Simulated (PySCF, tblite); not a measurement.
# C₅H₁₁B₂GeN: geometry, infrared bands and NMR shifts, part 2 of 2

tblite 0.8.0 and PySCF 2.14.0. Atoms count from 0. The steps go on from the part before.

### 4 Shielding tensors: PBE0/pcSseg-1

Job settings and geometry (Å):

```
{"job": {"kind": "nmr", "xc": "PBE0", "basis": "pcSseg-1"}, "charge": 0, "multiplicity": 1}
C      4.388093     0.243572    -0.234949
C      3.256172    -0.014589     0.081036
Ge     1.438124    -0.403411     0.498854
C      0.355659    -0.165844    -1.162845
B     -0.347223     1.213268    -1.056007
C     -1.680450     1.272261    -0.209317
C     -2.023786    -0.056898     0.475538
N     -1.853881    -1.169485    -0.441878
B     -0.741615    -1.305315    -1.248592
H      5.384209     0.466323    -0.495288
H      1.419263    -1.818558     1.036758
H      1.103686     0.496908     1.668245
H      1.095602    -0.224666    -1.966455
H      0.028535     2.172516    -1.618173
H     -1.655465     2.061911     0.546107
H     -2.497392     1.541232    -0.887568
H     -3.050391    -0.046274     0.854813
H     -1.353917    -0.193497     1.339278
H     -2.607584    -1.837490    -0.433918
H     -0.662789    -2.221284    -1.977764
```

Method: GIAO PBE0/pcSseg-1 NMR shielding, non-relativistic, gas phase.

The program printed:

```text
coarse grid: 75992 points
cycle   1  E = -2377.5608561110  dE =  4.018e-01  |g| = 1.039e+00  |ddm| = 4.263e+00
cycle   2  E = -2377.5086420275  dE =  5.221e-02  |g| = 1.127e+00  |ddm| = 1.543e+00
cycle   3  E = -2377.6890534115  dE = -1.804e-01  |g| = 1.067e-01  |ddm| = 9.502e-01
cycle   4  E = -2377.6910256323  dE = -1.972e-03  |g| = 4.557e-02  |ddm| = 1.281e-01
cycle   5  E = -2377.6915117606  dE = -4.861e-04  |g| = 8.364e-03  |ddm| = 4.470e-02
cycle   6  E = -2377.6915247102  dE = -1.295e-05  |g| = 2.605e-03  |ddm| = 8.902e-03
cycle   7  E = -2377.6915261865  dE = -1.476e-06  |g| = 8.304e-04  |ddm| = 2.826e-03
final grid: 161584 points
cycle   8  E = -2377.6915780157  dE =  1.090e-07  |g| = 1.260e-03  |ddm| = 3.023e-03
cycle   9  E = -2377.6915774798  dE =  5.359e-07  |g| = 1.981e-03  |ddm| = 2.522e-03
cycle  10  E = -2377.6915783928  dE = -9.130e-07  |g| = 7.801e-05  |ddm| = 1.491e-03
cycle  11  E = -2377.6915783943  dE = -1.514e-09  |g| = 1.757e-05  |ddm| = 8.605e-05
cycle  12  E = -2377.6915783943  dE = -4.593e-11  |g| = 9.529e-06  |ddm| = 1.949e-05
converged SCF energy = -2377.6915783943

GIAO shielding tensors (ppm)
atom      isotropic    diamagn.    paramagn.     s11        s22        s33       span
  0 C       83.957     260.095    -176.138     -2.305      1.274    252.900    255.204
  1 C       97.997     266.172    -168.175     -4.492      5.235    293.248    297.740
  2 Ge    1563.886    2754.676   -1190.791   1470.523   1581.421   1639.714    169.191
  3 C      152.246     257.088    -104.842    113.913    144.746    198.080     84.167
  4 B       17.738     189.182    -171.444    -57.095    -14.601    124.911    182.007
  5 C      151.612     252.141    -100.530    133.877    154.022    166.936     33.058
  6 C      142.256     246.490    -104.234    123.862    139.886    163.021     39.160
  7 N      130.918     319.887    -188.968     23.057    161.642    208.057    184.999
  8 B       63.878     194.448    -130.570     24.185     48.411    119.037     94.852
  9 H       29.908      33.279      -3.370     24.545     24.569     40.610     16.065
 10 H       27.275      27.924      -0.649     19.877     23.573     38.376     18.499
 11 H       27.221      28.784      -1.564     19.383     24.482     37.797     18.414
 12 H       28.792      31.776      -2.985     24.442     27.563     34.369      9.927
 13 H       23.816      29.881      -6.065     19.350     25.219     26.880      7.530
 14 H       29.992      30.390      -0.399     26.235     27.744     35.995      9.760
 15 H       30.213      29.295       0.918     25.083     28.617     36.940     11.857
 16 H       28.386      29.069      -0.683     23.311     27.697     34.150     10.839
 17 H       28.610      31.648      -3.038     24.793     28.071     32.965      8.172
 18 H       26.699      29.981      -3.282     20.730     25.741     33.625     12.895
 19 H       26.623      29.753      -3.130     24.790     26.437     28.641      3.851
```

It took 72 s on 1 thread of Arm Neoverse V1, shared host; peak memory 1.1 GiB.

The references, computed at this level on geometries of the same kind, shield at (ppm): 1H TMS 31.72, 13C TMS 186.9, 15N NH3 267.7, 11B BF3·OEt2 100.1, 73Ge GeMe4 1331. Their shielding less the atom's gives the shift. The references are single molecules in the gas phase, so shifts against H2O, NH3, PH3, H3PO4 or CFCl3 are not on the usual liquid scales and can be off by tens of ppm.

```csv
atoms,environment,σ (ppm),δ (ppm)
C0,terminal alkyne carbon,84.0,103.0
C1,alkyne carbon,98.0,88.9
C6,sp3 CH2 bonded to N,142.3,44.7
C5,sp3 CH2 bonded to B,151.6,35.3
C3,sp3 CH bonded to 2 B and Ge,152.2,34.7
H13,"hydrogen on a boron bonded to 2 C, in a 6-membered ring",23.82,7.90
H19,"hydrogen on a boron bonded to C, N, in a 6-membered ring",26.62,5.09
H18,"hydrogen on a nitrogen bonded to C, B, in a 6-membered ring",26.70,5.02
H11,hydrogen on a germanium bonded to 2 C,27.22,4.50
H10,hydrogen on a germanium bonded to 2 C,27.27,4.44
H16,hydrogen on an sp3 CH2 bonded to N,28.39,3.33
H17,hydrogen on an sp3 CH2 bonded to N,28.61,3.11
H12,hydrogen on an sp3 CH bonded to 2 B and Ge,28.79,2.93
H9,hydrogen on a terminal alkyne carbon,29.91,1.81
H14,hydrogen on an sp3 CH2 bonded to B,29.99,1.73
H15,hydrogen on an sp3 CH2 bonded to B,30.21,1.50
Ge2,"germanium bonded to 2 C, 2 H",1564,-233
B4,"boron bonded to 2 C, H, in a 6-membered ring",17.7,82.3
B8,"boron bonded to C, N, H, in a 6-membered ring",63.9,36.2
N7,"nitrogen bonded to C, B, H, in a 6-membered ring",130.9,136.8
```

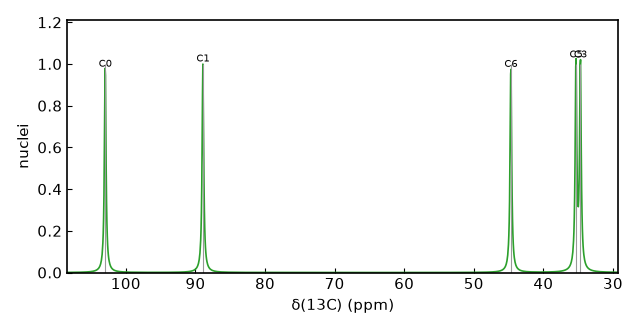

13C lines at the computed shifts, without couplings. Lines are broadened to a width of 0.27 ppm (Lorentzian).

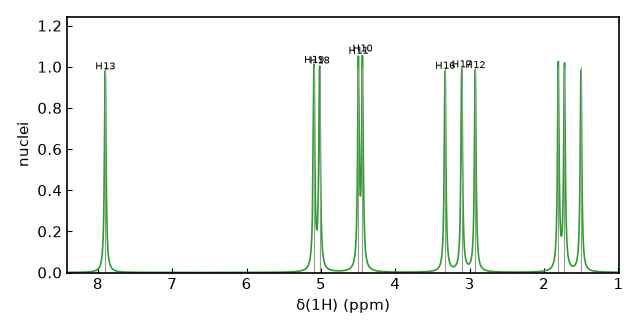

1H lines at the computed shifts, without couplings. Lines are broadened to a width of 0.03 ppm (Lorentzian).

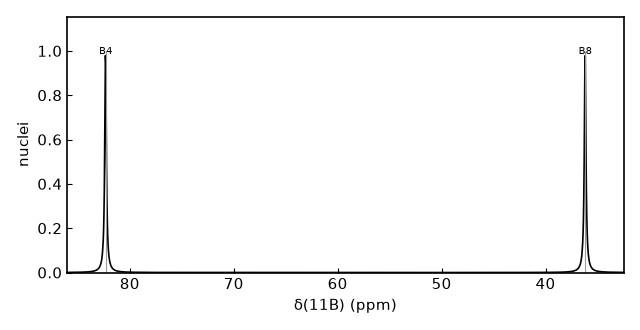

11B lines at the computed shifts, without couplings. Lines are broadened to a width of 0.18 ppm (Lorentzian).

Charges from the same density, by scheme (e):

```csv
atoms,Mulliken,IAO,Hirshfeld,ESP fit
C0,-0.31,-0.20,-0.10,-0.31
C1,-0.13,-0.29,-0.16,-0.21
Ge2,0.50,0.69,0.38,0.41
C3,-0.84,-0.58,-0.23,-0.28
B4,0.39,0.16,0.15,0.38
C5,-0.47,-0.41,-0.14,-0.37
C6,-0.03,-0.14,-0.02,0.30
N7,-0.51,-0.37,-0.17,-0.60
B8,0.39,0.09,0.11,0.22
```

ESP fit charges:

C0 -0.31; C1 -0.21; Ge2 0.41; C3 -0.28; B4 0.38; C5 -0.37; C6 0.30; N7 -0.60; B8 0.22; H9 0.29; H10 -0.06; H11 -0.06; H12 0.08; H13 -0.16; H14 0.07; H15 0.10; H16 0.01; H17 -0.04; H18 0.32; H19 -0.10

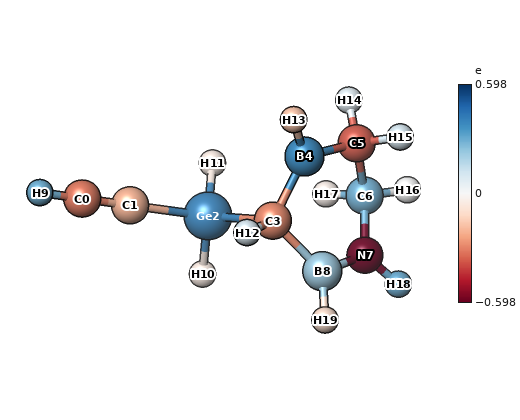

ESP fit charges, as colours on the atoms.

Mayer bond orders: C0–C1 2.68, C1–Ge2 0.81, Ge2–C3 0.92, C3–B4 0.98, B4–C5 0.98, C5–C6 1.06, C6–N7 0.96, N7–B8 1.32, B8–C3 0.90.

Ring of atoms C3, B4, C5, C6, N7, B8: NICS(0) 0.0, NICS(1) -2.8, NICS(1)zz -2.7 ppm (means of both faces; NICS(1) differs between them: -3.9 and -1.6).

The fields below are evaluated on a grid from the run's orbitals.

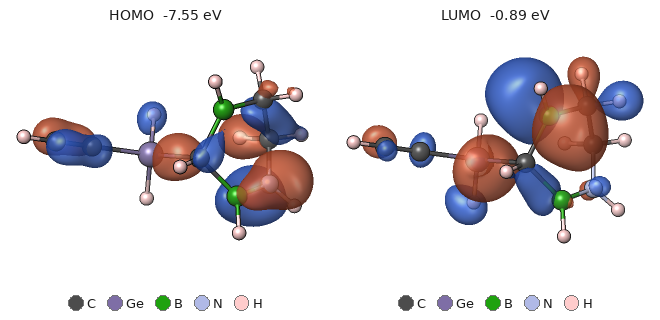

PBE0/pcSseg-1 orbitals near the gap, drawn at the value that encloses 70 % of each; the two colours are the two signs.

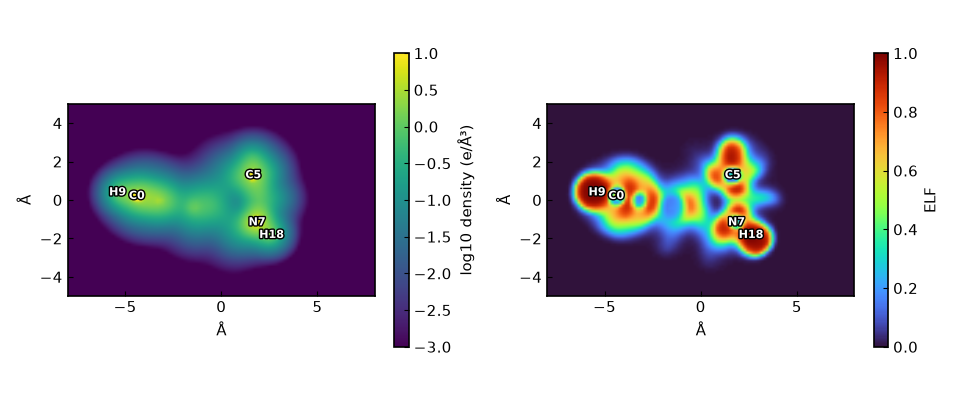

Density (left) and ELF (right) in a plane through or near 5 of the atoms.

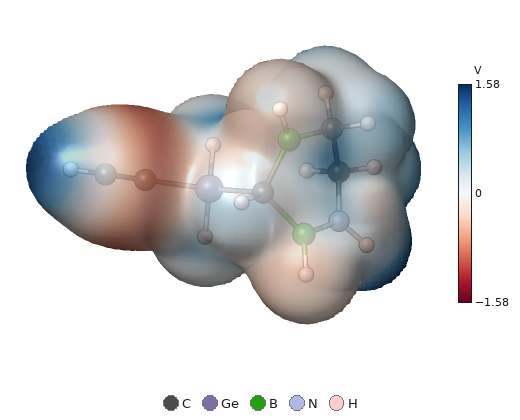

Electrostatic potential on the surface of density 0.002 e/bohr³; red is low, blue high. It runs from -0.89 V near C1 to 1.58 V near H18.

### 5 Summary of results

This closing draws on all 2 parts.

| quantity | value |
| --- | --- |
| strongest single infrared mode (GFN2-xTB) | 1933 cm⁻¹, 518 km/mol |
| zero-point energy (GFN2-xTB) | 91.7 kcal/mol |
| 13C shifts against TMS (PBE0/pcSseg-1) | 103.0, 88.9, 44.7, 35.3, 34.7 ppm |
| 1H shifts against TMS (PBE0/pcSseg-1) | 7.90, 5.09, 5.02, 4.50, 4.44, 3.33, 3.11, 2.93, 1.81, 1.73, 1.50 ppm |
| 73Ge shifts against GeMe4 (PBE0/pcSseg-1) | -233 ppm |
| 11B shifts against BF3·OEt2 (PBE0/pcSseg-1) | 82.3, 36.2 ppm |
| 15N shifts against NH3 (PBE0/pcSseg-1) | 136.8 ppm |
| surface potential, least and greatest | -0.89 V and 1.58 V |

**Reading.** Over 243 steps the energy fell by 2.142 eV; of the close pairs, N7–B8 changed most, 1.517 to 1.381 Å. The lowest mode is imaginary (21i cm⁻¹), so the xTB geometry is not a minimum. The strongest single mode, at 1933 cm⁻¹, moves mainly H11 and H10. Unscaled tight-binding wavenumbers are off by several per cent, some by more. Its intensities can rank the bands wrongly. At PBE0/pcSseg-1: The widest tensor belongs to C1: span 298 ppm, with a paramagnetic part of -168 ppm. By nearest atom (PBE0/pcSseg-1), the HOMO sits on N7 41 %; H17 8 % and the LUMO on B4 43 %; H13 12 %. Spin-orbit coupling is left out, which matters for shieldings and couplings at and beside the heavy atoms.
